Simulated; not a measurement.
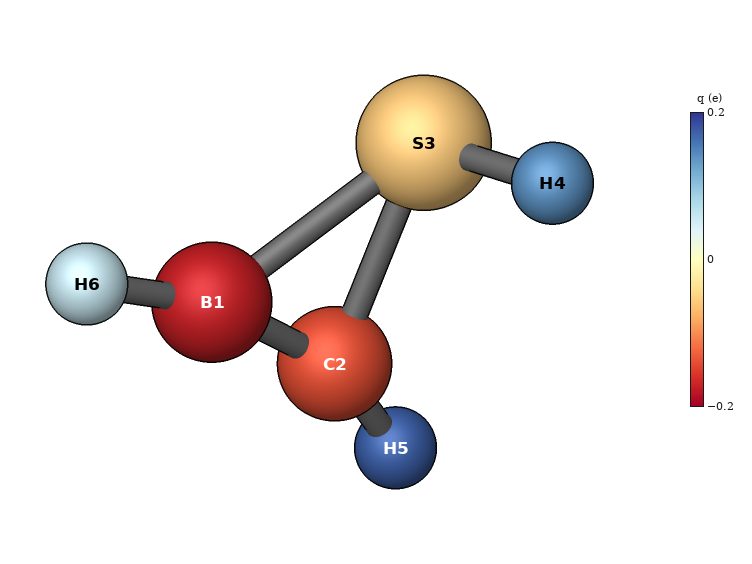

Atoms are coloured by their Mulliken charges. The computed structure is the end point of a PBE0-D4/def2-TZVP optimisation. No frequency run is at hand to confirm it as a minimum. Method: RKS PBE0-D4/def2-TZVP.

Give the Mulliken charges atom by atom.

```tsv
atom	value (e)
B1	−0.17
C2	−0.14
S3	−0.06
H4	0.14
H5	0.17
H6	0.06
```

Mulliken values depend strongly on the basis set and can even reverse the polarity of a bond.

Cost: a run of the PBE0-D4/def2-TZVP calculation behind this (6 atoms in its input) took 12 s of wall time on 2 threads of Arm Neoverse V1. The host was shared, and the program was a development build.
